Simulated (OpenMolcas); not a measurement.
**A workflow on TiO2 (titanium dioxide)**

We compute a single-point energy (HF/ANO-RCC-MB), then the excited states (CASSCF(2,2)/ANO-RCC-VDZP), then the excited states (CASPT2(2,2)/ANO-RCC-VDZP) of TiO2 (titanium dioxide). 

Program for the calculation: OpenMolcas 26.06.

## Step 1: The structure to begin with

The species is TiO2 (3 atoms), meant as a singlet with charge 0. SMILES: `[O]=[Ti]=[O]`. Geometry: relaxed at PBE0-D4/def2-TZVP.

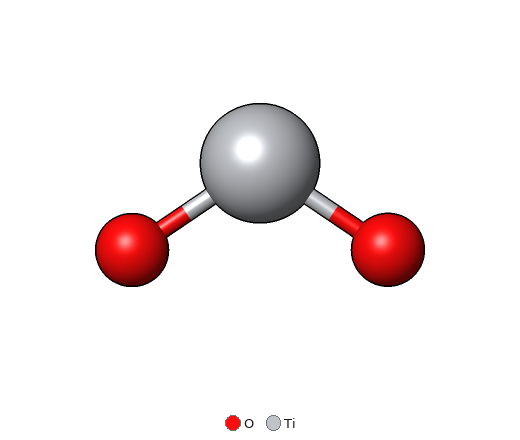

Viewed from a chosen angle; oxygen red, titanium light grey.

## Step 2: The energy at HF/ANO-RCC-MB (DKH2) (run 1)

step1.input

```
&GATEWAY
 Coord
 3
 angstrom
 O        0.921000       0.928800       0.444600
 Ti       0.135000      -0.492000       0.331600
 O       -1.056100      -0.436800      -0.776200
 Basis=ANO-RCC-MB
 Group=NoSym

&SEWARD

&SCF
 PrOrbitals=0
```

On the command line:

```console
$ export MOLCAS_MEM=1860
$ pymolcas step1.input > step1.log
```

What it wrote:

```text
--- Start Module: gateway ---
[...]
--- Stop Module: gateway /rc=_RC_ALL_IS_WELL_ ---
--- Start Module: seward ---
[...]
      Basis functions           28
--- Stop Module: seward /rc=_RC_ALL_IS_WELL_ ---
[...]
--- Start Module: scf ---
[...]
       Convergence after  16 Iterations
[...]
::    Total SCF energy                              -1002.4913187184
[...]
      Total spin, S                                     0.0000000000
[...]
      Total electronic charge=   38.000000
      Total            charge=   -0.000000
[...]
      Dipole Moment (debye):
      Origin of the operator (angstrom)=    0.0539   -0.1967    0.1325
                   X=  1.7084E+00               Y= -6.2253E+00               Z=  4.1956E+00           Total=  7.6992E+00
      Quadrupole Moment (debye*angstrom):
[...]
--- Stop Module: scf /rc=_RC_ALL_IS_WELL_ ---
[...]
```

Wall time 3.6 s (1 thread of AMD EPYC 7B13 (Zen 3), shared host); peak memory 0.41 GiB.

## Step 3: The excited states at CASSCF(2,2)/ANO-RCC-VDZP (DKH2, 3 states averaged) (run 2)

step2.inp

```
* O2Ti CASSCF

&GATEWAY
 Coord
 3
 angstrom
 O        0.921000       0.928800       0.444600
 Ti       0.135000      -0.492000       0.331600
 O       -1.056100      -0.436800      -0.776200
 Basis
 ANO-RCC-MB
 Group
 NoSym

&SEWARD

&RASSCF
 FileOrb
 $CurrDir/step1.ScfOrb
 Spin
 1
 Nactel
 2 0 0
 Inactive
 18
 Ras2
 2
 CIRoot
 3 3 1
 OrbListing
 Nothing
>>> COPY $Project.RunFile RUNFIL1
>>> COPY $Project.RasOrb INPORB

&GATEWAY
 Coord
 3
 angstrom
 O        0.921000       0.928800       0.444600
 Ti       0.135000      -0.492000       0.331600
 O       -1.056100      -0.436800      -0.776200
 Basis
 ANO-RCC-VDZP
 Group
 NoSym

&SEWARD
>>> COPY $Project.RunFile RUNFIL2

&EXPBAS

&RASSCF
 FileOrb
 $Project.ExpOrb
 Spin
 1
 Nactel
 2 0 0
 Inactive
 18
 Ras2
 2
 CIRoot
 3 3 1
 OrbListing
 Nothing
 OrbAppear
 Compact
```

On the command line:

```console
$ export MOLCAS_MEM=1860
$ pymolcas step2.inp > step2.log
```

What it wrote:

```text
--- Start Module: gateway ---
[...]
      Basis functions           28
[...]
      Number of active orbitals                  2
[...]
      Spin quantum number                      0.0
[...]
      Active orbitals                            2
[...]
      Number of CSFs                             3
[...]
      Number of root(s) required                 3
[...]
      Convergence after 25 iterations
[...]
      printout of CI-coefficients larger than  0.05 for root  1
      energy=   -1002.417573
      conf/sym  11     Coeff  Weight
             2  ud   1.00000 1.00000
[...]
      Natural orbitals and occupation numbers for root  1
      sym 1:   0.996425   1.003575
      Natural orbitals and occupation numbers for root  2
      sym 1:   1.999261   0.000739
      Natural orbitals and occupation numbers for root  3
      sym 1:   0.000739   1.999261
      ************************************************************************************************************************
      *                                                    Final results                                                     *
[...]
::    RASSCF root number  1 Total energy:  -1002.41757263
::    RASSCF root number  2 Total energy:  -1002.41352717
::    RASSCF root number  3 Total energy:  -1002.16822176
[...]
      Basis functions           62
[...]
--- Start Module: expbas ---
[...]
      Convergence after 22 iterations
[...]
      Natural orbitals and occupation numbers for root  1
      sym 1:   1.999702   0.000298
      Natural orbitals and occupation numbers for root  2
      sym 1:   1.000368   0.999632
      Natural orbitals and occupation numbers for root  3
      sym 1:   0.000298   1.999702
[...]
::    RASSCF root number  1 Total energy:  -1002.53329293
::    RASSCF root number  2 Total energy:  -1002.51216614
::    RASSCF root number  3 Total energy:  -1002.23267025
[...]
```

Wall time 16 s (1 thread of AMD EPYC 7B13 (Zen 3), shared host); peak memory 0.41 GiB.

The roots found:

```
excited state  energy (eV)
            1        0.575
            2        8.180
```

## Step 4: The excited states at CASPT2(2,2)/ANO-RCC-VDZP (DKH2, ipea shift 0.25 Eh, pt2 variant MS, 3 states averaged) (run 3)

step3.input

```
&GATEWAY
 Coord
 3
 angstrom
 O        0.921000       0.928800       0.444600
 Ti       0.135000      -0.492000       0.331600
 O       -1.056100      -0.436800      -0.776200
 Basis
 ANO-RCC-VDZP
 Group
 NoSym

&SEWARD

&RASSCF
 FileOrb
 $CurrDir/step2.RasOrb
 Spin
 1
 Nactel
 2 0 0
 Inactive
 18
 Ras2
 2
 CIRoot
 3 3 1
 OrbListing
 Nothing
 OrbAppear
 Compact

&CASPT2
 Multistate
 all
 Imaginary
 0.2

&RASSI
 NrOfJobIphs
 1 all
 IphNames
 JOBMIX
 EJob
```

On the command line:

```console
$ export MOLCAS_MEM=1860
$ pymolcas step3.input > step3.log
```

What it wrote:

```text
--- Start Module: gateway ---
[...]
      Basis functions           62
[...]
      Number of active orbitals                  2
[...]
      Spin quantum number                      0.0
[...]
      Active orbitals                            2
[...]
      Number of CSFs                             3
[...]
      Number of root(s) required                 3
[...]
      Convergence after  4 iterations
[...]
      printout of CI-coefficients larger than  0.05 for root  1
      energy=   -1002.533292
      conf/sym  11     Coeff  Weight
             1  20   0.32316 0.10443
             2  ud  -0.67374 0.45393
             3  02   0.66456 0.44164
[...]
      Natural orbitals and occupation numbers for root  1
      sym 1:   0.000298   1.999702
      Natural orbitals and occupation numbers for root  2
      sym 1:   1.000369   0.999631
      Natural orbitals and occupation numbers for root  3
      sym 1:   1.999702   0.000298
      ************************************************************************************************************************
      *                                                    Final results                                                     *
[...]
::    RASSCF root number  1 Total energy:  -1002.53329175
::    RASSCF root number  2 Total energy:  -1002.51216687
[...]
      Dipole Moment (debye):
      Origin of the operator (angstrom)=    0.0539   -0.1967    0.1325
                   X= -1.4337E-01               Y=  5.2924E-01               Z= -3.5499E-01           Total=  6.5320E-01
      Quadrupole Moment (debye*angstrom):
[...]
--- Start Module: caspt2 ---
[...]
::    MS-CASPT2 Root  3     Total energy:  -1003.15103771
[...]
::    RASSI State    1     Total energy:   -1003.36063633153935
::    RASSI State    2     Total energy:   -1003.32951224031535
::    RASSI State    3     Total energy:   -1003.15103770604037
[...]
```

Wall time 9.9 s (1 thread of AMD EPYC 7B13 (Zen 3), shared host); peak memory 0.41 GiB.

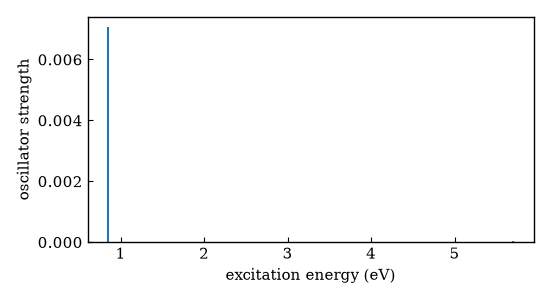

Vertical excitations as sticks.

The roots found:

| excited state | energy (eV) | strength |
| --- | --- | --- |
| 1 | 0.847 | 0.0071 |
| 2 | 5.703 | 0.0000 |

## Step 5: What came out

| quantity | value |
| --- | --- |
| run 1, HF/ANO-RCC-MB: total energy | -1002.49132 Eh |
| run 1, HF/ANO-RCC-MB: dipole moment | 7.70 D |
| run 1, HF/ANO-RCC-MB: HOMO energy | -10.34 eV |
| run 1, HF/ANO-RCC-MB: LUMO energy | -0.34 eV |
| run 1, HF/ANO-RCC-MB: HOMO–LUMO gap | 10.00 eV |
| run 2, CASSCF(2,2)/ANO-RCC-VDZP: energy of the lowest of 3 roots | -1002.53329 Eh |
| run 2, CASSCF(2,2)/ANO-RCC-VDZP: dipole moment (CASSCF density) | 10.05 D |
| run 2, CASSCF(2,2)/ANO-RCC-VDZP: lowest excitation energy within this active space | 0.57 eV |
| run 3, CASPT2(2,2)/ANO-RCC-VDZP: energy of the lowest of 3 roots | -1003.36064 Eh |
| run 3, CASPT2(2,2)/ANO-RCC-VDZP: dipole moment (CASSCF density) | 10.05 D |
| run 3, CASPT2(2,2)/ANO-RCC-VDZP: lowest excitation energy within this active space | 0.85 eV |
